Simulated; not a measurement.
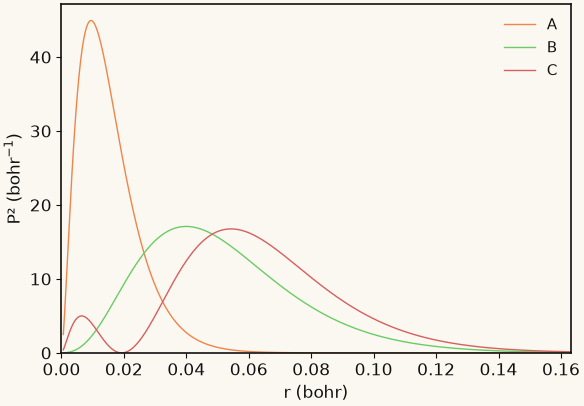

The Po⁷⁸⁺ ion; electrons: [He] 2s2 2p2 (2p1/2: 2). Theory: Dirac Kohn-Sham, PBE, spin-unpolarised, spherical densities, finite nucleus (computed with the in-house radial solver).

The plot shows the radial probability densities P² (large components) of 2p1/2, 2s and 1s.

> Which curve belongs to which orbital?

A is 1s; B is 2p1/2; C is 2s. 1s: outer maximum at 0.00947 bohr, ⟨r⟩ = 0.0155 bohr, 0 nodes, eigenvalue −102.4 keV; 2p1/2: outer maximum at 0.0394 bohr, ⟨r⟩ = 0.0510 bohr, 0 nodes, eigenvalue −24.73 keV; 2s: outer maximum at 0.0545 bohr, ⟨r⟩ = 0.0627 bohr, 1 node, eigenvalue −25.10 keV.

The run behind this took 0.04 s (wall time) on one thread (processor not recorded).
